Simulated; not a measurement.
# Sc3Cu: from a guess to a relaxed structure, part 2 of 3

Aim: relax a trial structure of Sc3Cu and see where it ends.

DFT PBE, scalar-relativistic, plane waves, PAW. The steps go on from the part before.

### 3 A loose first relaxation

Contents of input.yaml:

```yaml
crystal:
  lattice:
    - [4.76571439, 0.0, 0.0]
    - [-2.3828572, 4.12722973, 0.0]
    - [0.0, 0.0, 3.46348679]
  atoms:
    - { symbol: Sc, position: [0.5, 0.0, 0.0] }
    - { symbol: Sc, position: [0.0, 0.5, 0.0] }
    - { symbol: Sc, position: [0.5, 0.5, 0.0] }
    - { symbol: Cu, position: [0.0, 0.0, 0.0] }
basis:
  ecutwfc: 420
kpoints:
  mp_grid: { grid: [6, 6, 6] }
hamiltonian:
  xc: pbe
scf:
  occupations: { method: gaussian, width: 0.1 }
  lower_state_search: "off"
output:
  forces: true
  stress: true
  eigenvalues: true
relax:
  adjacent_minimum: "off"
  f_tol: 0.04
  max_steps: 70
  cell: { stress_tol: 0.4 }
```

On the command line:

```sh
dft run input.yaml --threads 1 --pin off --max-ram 2560MiB --backend cpu --events-out ev --progress --plain --runs-dir out
```

Output:

```text
Warning: RAYON_NUM_THREADS=1 ignored (pool sized by the plan → 1); use --threads N
Engine: dft, x86_64-unknown-linux-gnu
Pseudopotentials: kind: paw
Pseudopotential: Sc, paw, valence charge 11, recommended cutoff 420 eV (normal), Sc.paw
Pseudopotential: Cu, paw, valence charge 19, recommended cutoff 420 eV (normal), Cu.paw
Functional definition: PBE
  parameter kappa = 0.804
  parameter beta = 0.06672455060314922
  exchange = pbe_x(kappa = kappa, mu = beta*pi^2/3)
  correlation = pbe_c(beta = beta)
Crystal: 4 atoms, lattice volume = 68.124 Å³
Basis set: ecut = 420 eV, 1289 PW (Γ), exchange–correlation on 64×64×48 points (8 copies of the dense FFT grid, shifted against one another)
Bands: 32, of which v1, the nominal top of the filled ones, is band 26 counted from 1 (25 counted from 0)
Symmetry: 24 space group operations
Space group: P6/mmm (ITA 191), of the structure as read, at distance tolerance 4.1e-5 Å
k-points: 28 of 216
Non-local potential: Sc, projectors of the file, l = 0: 3, l = 1: 2, l = 2: 3, l = 3: 1
Non-local potential: Cu, projectors of the file, l = 0: 3, l = 1: 2, l = 2: 3, l = 3: 1
PAW form: soft (Blöchl's): semilocal exchange-correlation on the pseudo side does not see the compensation charge
PAW one-centre angular grid: Sc, 590 points (default); XC on 64 Gauss nodes
PAW one-centre angular grid: Cu, 590 points (default); XC on 64 Gauss nodes
Initial density: superposition of atomic densities (neutral atoms: chi_scale 0, normalization atom), corrected by the library's trained network
Initial wavefunctions: pseudopotential atomic-orbital guess
Functional: x = pbe(κ = 0.804, μ = 0.2195149727645171), c = pbe(β = 0.06672455060314922)
SCF iter   1: F=—  HF=-13024.782524 eV  |F-HF|=—  |Δ(HF+E_count)|=         —  Δρ=1.96e-2  dr2=2.97e-1  ethr=1.77e-3  ⟨swp⟩=4.9  Hψ=3085  notcnv=0
preconditioner: auto → Kerker (q_TF=auto, 2.608 Å⁻¹)  [metal: Δε(μ)=0.017 eV  Ē_g=4.432 eV  σ=0.100 eV  W_gap=0.10  n_scr=20 (ndim 8)  ℏωp=20.1 eV  f_vac=0.000  D(μ)=6.71/eV (n_scr^D=82)]
SCF iter   2: F=—  HF=-13024.738899 eV  |F-HF|=—  |Δ(HF+E_count)|=   4.36e-2  Δρ=6.58e-3  dr2=5.65e-2  ethr=5.71e-4  ⟨swp⟩=2.0  Hψ=1472  notcnv=0  defer=17
SCF iter   3: F=—  HF=-13024.725778 eV  |F-HF|=—  |Δ(HF+E_count)|=   1.31e-2  Δρ=5.37e-3  dr2=2.81e-2  ethr=1.09e-4  ⟨swp⟩=2.0  Hψ=1181  notcnv=0  defer=17
SCF iter   4: F=—  HF=-13024.721076 eV  |F-HF|=—  |Δ(HF+E_count)|=   4.70e-3  Δρ=1.24e-3  dr2=1.43e-3  ethr=5.41e-5  ⟨swp⟩=2.0  Hψ=1075  notcnv=0  defer=17
SCF iter   5: F=—  HF=-13024.720876 eV  |F-HF|=—  |Δ(HF+E_count)|=   2.00e-4  Δρ=4.00e-4  dr2=1.12e-4  ethr=2.75e-6  ⟨swp⟩=2.0  Hψ=1142  notcnv=0  defer=17
SCF iter   6: F=—  HF=-13024.720871 eV  |F-HF|=—  |Δ(HF+E_count)|=   4.89e-6  Δρ=1.02e-4  dr2=1.02e-5  ethr=2.16e-7  ⟨swp⟩=2.0  Hψ=1120  notcnv=0  defer=17
SCF iter   7: F=—  HF=-13024.720857 eV  |F-HF|=—  |Δ(HF+E_count)|=   1.37e-5  Δρ=4.15e-5  dr2=1.67e-6  ethr=1.97e-8  ⟨swp⟩=2.0  Hψ=1351  notcnv=0  defer=21
SCF iter   8: F=—  HF=-13024.720857 eV  |F-HF|=—  |Δ(HF+E_count)|=   1.69e-7  Δρ=1.01e-5  dr2=1.09e-7  ethr=3.21e-9  ⟨swp⟩=2.0  Hψ=1135  notcnv=0  defer=21
SCF iter   9: F=-13024.720857 eV  HF=-13024.720857 eV  |F-HF|=3.79e-9  |Δ(HF+E_count)|=   1.59e-8  Δρ=3.60e-6  dr2=1.25e-8  ethr=1.92e-10  ⟨swp⟩=8.0  Hψ=3133  notcnv=0
the search or the solves at the SCF's close seem to have found levels that the self-consistency loop had missed (the run counts 1). By its estimate they hold under 1e-12 electrons; where the run keeps them, the occupations were computed again with them
SCF 1 converged in 9 iterations: F = -13024.720857 eV  dr2 = 1.25e-8
relax step   1: F+E_penalty+E_count = -13024.72085712 eV  Δ(F+E_penalty+E_count) = +0.000e0 eV  max|allowed force component| = 2.971e-29 eV/Å  Δτ_max = 0.0000 Å  P = +39.946 GPa  Ω = 68.124 Å³  (9 SCF iters, dr2 threshold 1.00e-7 eV, accepted)
Crystal: 4 atoms, lattice volume = 73.402 Å³
Basis set: ecut = 420 eV, 1433 PW (Γ), exchange–correlation on 64×64×48 points (8 copies of the dense FFT grid, shifted against one another)
Initial density: handed on by an earlier stage of this run
Initial wavefunctions: those handed on with the density
SCF iter   1: F=—  HF=-13027.377094 eV  |F-HF|=—  |Δ(HF+E_count)|=         —  Δρ=3.93e-2  dr2=1.67e0  ethr=3.10e-3  ⟨swp⟩=7.3  Hψ=4183  notcnv=0
preconditioner: auto → Kerker (q_TF=auto, 2.576 Å⁻¹)  [metal: Δε(μ)=0.020 eV  Ē_g=4.634 eV  σ=0.100 eV  W_gap=0.11  n_scr=26 (ndim 8)  ℏωp=19.4 eV  f_vac=0.000  D(μ)=6.91/eV (n_scr^D=82)]
SCF iter   2: F=—  HF=-13027.166625 eV  |F-HF|=—  |Δ(HF+E_count)|=   2.10e-1  Δρ=1.29e-2  dr2=2.30e-1  ethr=3.10e-3  ⟨swp⟩=2.1  Hψ=1519  notcnv=0  defer=23
SCF iter   3: F=—  HF=-13027.108291 eV  |F-HF|=—  |Δ(HF+E_count)|=   5.83e-2  Δρ=9.03e-3  dr2=1.09e-1  ethr=4.41e-4  ⟨swp⟩=2.0  Hψ=1298  notcnv=0  defer=25
SCF iter   4: F=—  HF=-13027.091660 eV  |F-HF|=—  |Δ(HF+E_count)|=   1.66e-2  Δρ=3.77e-3  dr2=8.30e-3  ethr=2.09e-4  ⟨swp⟩=1.9  Hψ=1265  notcnv=0  defer=24
SCF iter   5: F=—  HF=-13027.091122 eV  |F-HF|=—  |Δ(HF+E_count)|=   5.38e-4  Δρ=1.46e-3  dr2=1.68e-3  ethr=1.60e-5  ⟨swp⟩=2.0  Hψ=1261  notcnv=0  defer=23
SCF iter   6: F=—  HF=-13027.091095 eV  |F-HF|=—  |Δ(HF+E_count)|=   2.70e-5  Δρ=4.87e-4  dr2=2.14e-4  ethr=3.24e-6  ⟨swp⟩=2.0  Hψ=1098  notcnv=0  defer=23
SCF iter   7: F=—  HF=-13027.091027 eV  |F-HF|=—  |Δ(HF+E_count)|=   6.79e-5  Δρ=1.72e-4  dr2=2.13e-5  ethr=4.11e-7  ⟨swp⟩=2.0  Hψ=1111  notcnv=0  defer=23
SCF iter   8: F=—  HF=-13027.091025 eV  |F-HF|=—  |Δ(HF+E_count)|=   1.82e-6  Δρ=5.16e-5  dr2=1.75e-6  ethr=4.10e-8  ⟨swp⟩=2.0  Hψ=1103  notcnv=0  defer=23
SCF iter   9: F=-13027.091025 eV  HF=-13027.091025 eV  |F-HF|=1.51e-8  |Δ(HF+E_count)|=   6.54e-8  Δρ=7.30e-6  dr2=6.32e-8  ethr=7.69e-10  ⟨swp⟩=8.7  Hψ=4075  notcnv=0
SCF 2 converged in 9 iterations: F = -13027.091025 eV  dr2 = 6.32e-8
relax step   2: F+E_penalty+E_count = -13027.09102489 eV  Δ(F+E_penalty+E_count) = -2.370e0 eV  max|allowed force component| = 1.709e-29 eV/Å  Δτ_max = 0.0000 Å  P = +25.800 GPa  Ω = 73.402 Å³  energy of the carried Pulay correction = -2.025e-3 eV  (9 SCF iters, dr2 threshold 4.00e-7 eV, accepted)
Crystal: 4 atoms, lattice volume = 78.605 Å³
Basis set: ecut = 420 eV, 1553 PW (Γ), exchange–correlation on 64×64×48 points (8 copies of the dense FFT grid, shifted against one another)
iter 1 solved again at ethr=2.59e-3 eV; its pass at ethr=3.10e-3 eV (dr2=1.35e0 eV) is discarded
SCF iter   1: F=—  HF=-13028.923301 eV  |F-HF|=—  |Δ(HF+E_count)|=         —  Δρ=3.56e-2  dr2=1.35e0  ethr=2.59e-3  ⟨swp⟩=1.0  Hψ=5387  notcnv=0
preconditioner: auto → Kerker (q_TF=auto, 2.547 Å⁻¹)  [metal: Δε(μ)=0.013 eV  Ē_g=4.191 eV  σ=0.100 eV  W_gap=0.07  n_scr=26 (ndim 8)  ℏωp=18.7 eV  f_vac=0.000  D(μ)=7.93/eV (n_scr^D=112)]
SCF iter   2: F=—  HF=-13028.763407 eV  |F-HF|=—  |Δ(HF+E_count)|=   1.60e-1  Δρ=1.02e-2  dr2=1.43e-1  ethr=2.59e-3  ⟨swp⟩=2.3  Hψ=1343  notcnv=0
SCF iter   3: F=—  HF=-13028.724347 eV  |F-HF|=—  |Δ(HF+E_count)|=   3.91e-2  Δρ=7.18e-3  dr2=7.43e-2  ethr=2.75e-4  ⟨swp⟩=2.0  Hψ=1884  notcnv=0  defer=10
SCF iter   4: F=—  HF=-13028.713925 eV  |F-HF|=—  |Δ(HF+E_count)|=   1.04e-2  Δρ=3.01e-3  dr2=5.35e-3  ethr=1.43e-4  ⟨swp⟩=2.0  Hψ=1150  notcnv=0  defer=10
SCF iter   5: F=—  HF=-13028.713890 eV  |F-HF|=—  |Δ(HF+E_count)|=   3.49e-5  Δρ=1.14e-3  dr2=1.33e-3  ethr=1.03e-5  ⟨swp⟩=2.0  Hψ=1165  notcnv=0  defer=13
SCF iter   6: F=—  HF=-13028.713755 eV  |F-HF|=—  |Δ(HF+E_count)|=   1.34e-4  Δρ=3.22e-4  dr2=1.26e-4  ethr=2.55e-6  ⟨swp⟩=2.0  Hψ=1105  notcnv=0  defer=13
SCF iter   7: F=—  HF=-13028.713527 eV  |F-HF|=—  |Δ(HF+E_count)|=   2.29e-4  Δρ=1.96e-4  dr2=2.86e-5  ethr=2.42e-7  ⟨swp⟩=2.0  Hψ=1516  notcnv=0  defer=14
SCF iter   8: F=—  HF=-13028.713523 eV  |F-HF|=—  |Δ(HF+E_count)|=   3.78e-6  Δρ=2.83e-5  dr2=6.87e-7  ethr=5.51e-8  ⟨swp⟩=2.0  Hψ=1132  notcnv=0  defer=15
SCF iter   9: F=-13028.713523 eV  HF=-13028.713523 eV  |F-HF|=2.73e-8  |Δ(HF+E_count)|=   2.02e-8  Δρ=7.33e-6  dr2=5.93e-8  ethr=7.69e-10  ⟨swp⟩=9.0  Hψ=4282  notcnv=0
SCF 3 converged in 9 iterations: F = -13028.713523 eV  dr2 = 5.93e-8
relax step   3: F+E_penalty+E_count = -13028.71352304 eV  Δ(F+E_penalty+E_count) = -1.622e0 eV  max|allowed force component| = 5.469e-29 eV/Å  Δτ_max = 0.0000 Å  P = +15.399 GPa  Ω = 78.605 Å³  energy of the carried Pulay correction = -3.914e-3 eV  (9 SCF iters, dr2 threshold 4.00e-7 eV, accepted)
[... from here on, the SCF cycles and remarks between the steps are left out ...]
relax step   4: F+E_penalty+E_count = -13029.77962932 eV  Δ(F+E_penalty+E_count) = -1.066e0 eV  max|allowed force component| = 2.012e-29 eV/Å  Δτ_max = 0.0000 Å  P = +7.664 GPa  Ω = 82.506 Å³  energy of the carried Pulay correction = -5.384e-3 eV  (8 SCF iters, dr2 threshold 4.00e-7 eV, accepted)
relax step   5: F+E_penalty+E_count = -13030.27012274 eV  Δ(F+E_penalty+E_count) = -4.905e-1 eV  max|allowed force component| = 3.471e-29 eV/Å  Δτ_max = 0.0000 Å  P = +2.670 GPa  Ω = 83.671 Å³  energy of the carried Pulay correction = -6.053e-3 eV  (8 SCF iters, dr2 threshold 4.00e-7 eV, accepted)
relax step   6: F+E_penalty+E_count = -13030.36888115 eV  Δ(F+E_penalty+E_count) = -9.876e-2 eV  max|allowed force component| = 5.890e-29 eV/Å  Δτ_max = 0.0000 Å  P = +0.325 GPa  Ω = 83.030 Å³  energy of the carried Pulay correction = -6.100e-3 eV  (8 SCF iters, dr2 threshold 4.00e-7 eV, accepted)
relax step   7: F+E_penalty+E_count = -13030.37059731 eV  Δ(F+E_penalty+E_count) = -1.716e-3 eV  max|allowed force component| = 8.152e-30 eV/Å  Δτ_max = 0.0000 Å  P = +0.137 GPa  Ω = 82.761 Å³  energy of the carried Pulay correction = -6.063e-3 eV  (6 SCF iters, dr2 threshold 4.00e-7 eV, accepted)
relax step   8: F+E_penalty+E_count = -13030.54805953 eV  Δ(F+E_penalty+E_count) = -1.775e-1 eV  max|allowed force component| = 6.574e-30 eV/Å  Δτ_max = 0.0000 Å  P = +3.507 GPa  Ω = 82.761 Å³  stress off target by 4.96e0 GPa  SCF on the basis re-selected at this cell (its energy is not comparable with the rows above)  (8 SCF iters)
relax step   9: F+E_penalty+E_count = -13030.61221636 eV  Δ(F+E_penalty+E_count) = -6.416e-2 eV  max|allowed force component| = 1.486e-29 eV/Å  Δτ_max = 0.0000 Å  P = +1.221 GPa  Ω = 85.798 Å³  energy of the carried Pulay correction = -7.117e-4 eV  (7 SCF iters, dr2 threshold 4.00e-7 eV, accepted)
relax step  10: F+E_penalty+E_count = -13030.62893751 eV  Δ(F+E_penalty+E_count) = -1.672e-2 eV  max|allowed force component| = 1.749e-29 eV/Å  Δτ_max = 0.0000 Å  P = -0.433 GPa  Ω = 88.154 Å³  energy of the carried Pulay correction = -1.359e-3 eV  (7 SCF iters, dr2 threshold 4.00e-7 eV, accepted)
relax step  11: F+E_penalty+E_count = -13030.63023309 eV  Δ(F+E_penalty+E_count) = -1.296e-3 eV  max|allowed force component| = 2.019e-28 eV/Å  Δτ_max = 0.0000 Å  P = +0.091 GPa  Ω = 87.237 Å³  energy of the carried Pulay correction = -1.103e-3 eV  (6 SCF iters, dr2 threshold 4.00e-7 eV, accepted)
iter 1 solved again at ethr=1.54e-7 eV; its pass at ethr=3.10e-3 eV (dr2=8.00e-5 eV) is discarded
SCF iter   1: F=—  HF=-13030.630172 eV  |F-HF|=—  |Δ(HF+E_count)|=         —  Δρ=5.19e-4  dr2=6.12e-6  ethr=1.54e-7  ⟨swp⟩=3.2  Hψ=5288  notcnv=0
preconditioner: auto → Kerker (q_TF=auto, 2.503 Å⁻¹)  [metal: Δε(μ)=0.036 eV  Ē_g=3.071 eV  σ=0.100 eV  W_gap=0.20  n_scr=20 (ndim 8)  ℏωp=17.8 eV  f_vac=0.000  D(μ)=7.61/eV (n_scr^D=98)]
SCF iter   2: F=—  HF=-13030.630843 eV  |F-HF|=—  |Δ(HF+E_count)|=   6.71e-4  Δρ=2.65e-4  dr2=1.89e-6  ethr=1.18e-8  ⟨swp⟩=1.0  Hψ=896  notcnv=0
SCF iter   3: F=—  HF=-13030.631079 eV  |F-HF|=—  |Δ(HF+E_count)|=   2.36e-4  Δρ=1.88e-5  dr2=1.58e-7  ethr=3.64e-9  ⟨swp⟩=2.5  Hψ=1308  notcnv=0
SCF iter   4: F=—  HF=-13030.631080 eV  |F-HF|=—  |Δ(HF+E_count)|=   4.98e-8  Δρ=3.02e-6  dr2=1.17e-8  ethr=3.04e-10  ⟨swp⟩=2.0  Hψ=1426  notcnv=0
iter 5 did not close the SCF: its close was put off for the readings that it lacked (scf_convergence_deferred on its scf_iter line)
SCF iter   5: F=-13030.631080 eV  HF=-13030.631080 eV  |F-HF|=2.44e-10  |Δ(HF+E_count)|=   1.13e-9  Δρ=1.86e-6  dr2=2.36e-9  ethr=2.25e-11  ⟨swp⟩=2.0  Hψ=1125  notcnv=0
SCF iter   6: F=-13030.631080 eV  HF=-13030.631080 eV  |F-HF|=2.47e-10  |Δ(HF+E_count)|=   1.25e-9  Δρ=5.19e-7  dr2=1.83e-10  ethr=4.53e-12  ⟨swp⟩=2.6  Hψ=2751  notcnv=0
SCF 12 converged in 6 iterations: F = -13030.631080 eV  dr2 = 1.83e-10
relax step  12: F+E_penalty+E_count = -13030.63107951 eV  Δ(F+E_penalty+E_count) = -8.464e-4 eV  max|allowed force component| = 5.527e-29 eV/Å  Δτ_max = 0.0000 Å  P = +0.075 GPa  Ω = 87.237 Å³  stress off target by 8.30e-2 GPa  SCF on the basis re-selected at this cell (its energy is not comparable with the rows above)  (6 SCF iters)
basis re-selected at this cell: Δ(F+E_penalty+E_count) = -8.464e-4 eV, ΔP = -0.016 GPa vs the last step (what re-selecting the basis moved, of the pressure what is left beyond the Pulay correction that the steps carried, after the strain that the cell walked since its last selection, with what the two solves' SCF thresholds leave and, on support functions, any second-order correction that the steps lacked; it is no measure of the basis error at this ecutwfc). This SCF's stress stands 8.30e-2 GPa from its target on what of the cell is left free (relax.cell.stress_tol is 4.00e-1 GPa) and its largest allowed force component is 5.53e-29 eV/Å (relax.f_tol is 4.00e-2 eV/Å): within both
SCF converged after 6 iterations
Free energy (F): -13030.631080 eV
Harris-Foulkes:  -13030.631080 eV  (|F-HF|=2.47e-10)
Internal energy: -13030.593035 eV  (E = F + TS)
E sigma→0 (E₀):  -13030.612057 eV
Entropy (-TS):   -0.038045 eV (-9.511 meV/atom)
Fermi energy:    10.013082 eV
--- Per-component energies (eV) ---
  E_band       = -966.413388
  E_kinetic    = 1082.394355
  E_local      = -8036.541206  (includes V_loc(G=0)·N_el)
  E_nonlocal   = 644.595048
  E_hartree    = 3324.571730
  E_xc         = -400.624379
  E_vxc        = -500.413848  (∫ρ·V_xc dr)
  E_paw        = -4532.557827  (= ΣΔE_a)
  E_vpaw       = -805.590788  (= ΣTr[D̂ρ^β])
  E_aug_tail   = 0.000331  (compensation charges beyond the density's cutoff)
  E_ewald      = -5112.431088
  E_smearing   = -0.038045  (= −TS)
  E_closure    = 0.000000  (closes the sum)
  Σ components = -13030.631080   (vs F -13030.631080, Δ=0.00e0)
--- Forces (eV/Å), atoms counted from 1 ---
  atom   1  Sc     0.00000000     0.00000000     0.00000000
  atom   2  Sc    -0.00000000     0.00000000     0.00000000
  atom   3  Sc     0.00000000    -0.00000000     0.00000000
  atom   4  Cu     0.00000000     0.00000000     0.00000000
  max |Σ_I F_I| component: 4.82e-29 eV/Å
--- Stress (GPa, compression-positive) ---
        0.083010       0.000000       0.000000
        0.000000       0.083010       0.000000
        0.000000       0.000000       0.059632
  P = ⅓ Tr σ = 0.0752 GPa (0.752 kbar)
--- Band table (eV; the first three rows and the last of 28) ---
  k-point 0: bands = ["-102.3368", "-59.7615", "-59.7615", "-59.5881", "-39.5472", "-39.4616", "-39.4616", "-18.5095", "-18.2859", "-18.2859", "-17.9711", "-17.8741", "-17.8741", "-17.7905", "-17.7334", "-17.7334", "4.3132", "7.0289", "7.0289", "7.0736", "7.4643", "7.9650", "7.9650", "9.2841", "9.2841", "9.4399", "10.0095", "10.0095", "10.1984", "10.1984", "10.4475", "12.5774"]
  k-point 1: bands = ["-102.3366", "-59.7612", "-59.7612", "-59.5922", "-39.5199", "-39.4354", "-39.4354", "-18.4792", "-18.2600", "-18.2600", "-17.9961", "-17.9514", "-17.9265", "-17.9265", "-17.8555", "-17.8555", "4.8850", "7.1287", "7.1287", "7.3336", "7.7030", "7.7030", "7.8375", "9.5835", "9.8141", "9.8141", "9.9241", "10.1056", "10.1056", "10.7598", "10.7598", "13.0082"]
  k-point 2: bands = ["-102.3361", "-59.7605", "-59.7605", "-59.6005", "-39.4647", "-39.3826", "-39.3826", "-18.4180", "-18.3920", "-18.2997", "-18.2997", "-18.2078", "-18.2078", "-17.9117", "-17.8180", "-17.8180", "6.3111", "7.2906", "7.2906", "7.2962", "7.2962", "7.8231", "8.4743", "8.8876", "9.8752", "9.8752", "10.4679", "10.4679", "10.6785", "12.3349", "12.6822", "12.6822"]
  k-point 27: bands = ["-102.3358", "-59.7602", "-59.7602", "-59.6046", "-39.3966", "-39.3966", "-39.3559", "-18.5320", "-18.5320", "-18.4805", "-18.1650", "-18.1650", "-18.1154", "-17.9706", "-17.9706", "-17.8698", "7.2449", "7.2449", "7.4816", "7.4816", "7.6396", "8.5389", "8.9319", "8.9319", "10.2714", "10.2714", "10.6006", "10.6006", "10.6168", "11.1805", "11.1845", "11.1845"]
--- Relaxed structure (10 steps of the walk, 10 accepted, 2 SCFs on fresh bases) ---
  F+E_penalty+E_count = -13030.63107951 eV   max|allowed force component| = 5.527e-29 eV/Å   (the final SCF, on the basis selected at the relaxed cell)
  cell:  # Å, volume = 87.2370 Å³
    - [5.981656536646382, 3.6232877806631948e-9, 0.0]
    - [-2.9908282714610497, 5.1802665156373635, 0.0]
    - [0.0, 0.0, 2.8153153027590907]
  atoms:
    - { symbol: Sc, position: [0.5000000000000001, 0.0, 0.0] }
    - { symbol: Sc, position: [0.0, 0.5000000000000001, 0.0] }
    - { symbol: Sc, position: [0.5000000000000001, 0.5000000000000001, 0.0] }
    - { symbol: Cu, position: [-1.434920689727684e-34, 7.372420168110982e-36, 0.0] }
```

It took 76 s on 1 thread of Intel Xeon at 2.70GHz, shared host; peak memory 0.43 GiB.

Relaxation path:

| step | E - E(step 1) (eV/cell) | largest force component (eV/Å) | pressure (GPa) | volume (Å³) |
| --- | --- | --- | --- | --- |
| 1 | 0.0000 | 0.0000 | 39.95 | 68.12 |
| 2 | -2.3702 | 0.0000 | 25.80 | 73.40 |
| 3 | -3.9927 | 0.0000 | 15.40 | 78.61 |
| 4 | -5.0588 | 0.0000 | 7.66 | 82.51 |
| 5 | -5.5493 | 0.0000 | 2.67 | 83.67 |
| 6 | -5.6480 | 0.0000 | 0.32 | 83.03 |
| 7 | -5.6497 | 0.0000 | 0.14 | 82.76 |
| 8 | -5.8272 | 0.0000 | 3.51 | 82.76 |
| 9 | -5.8914 | 0.0000 | 1.22 | 85.80 |
| 10 | -5.9081 | 0.0000 | -0.43 | 88.15 |
| 11 | -5.9094 | 0.0000 | 0.09 | 87.24 |
| 12 | -5.9102 | 0.0000 | 0.08 | 87.24 |

Step 1 is the start. Steps 8, 12 each repeat the geometry before them on a plane-wave basis chosen anew, so the energy can jump there without any move.

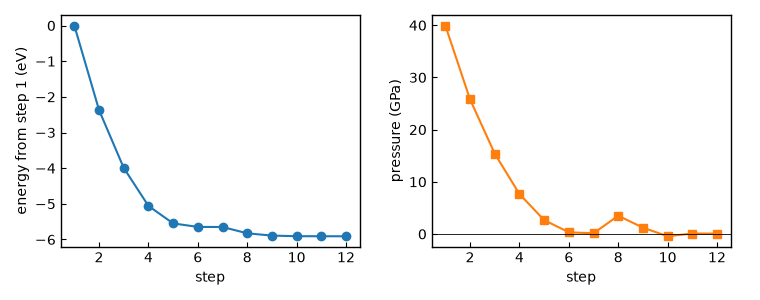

Energy and pressure along the relaxation.

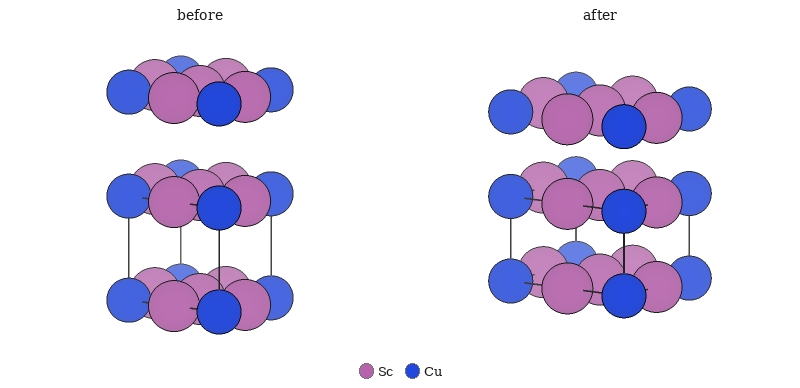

Before and after, at one scale.

|  | before | after | change |
| --- | --- | --- | --- |
| a (Å) | 4.766 | 5.982 | +25.5 % |
| b (Å) | 4.766 | 5.982 | +25.5 % |
| c (Å) | 3.463 | 2.815 | -18.7 % |
| volume (Å³/atom) | 17.03 | 21.81 | +28.1 % |
| shortest distance (Å) | 2.383 | 2.815 | +18.1 % |
| space group (0.01 Å) | P6/mmm | P6/mmm | same |

Forces and stress were held to the start's 24 operations: a distortion of lower symmetry was not tested.

(Part 2 of 3 ends here.)
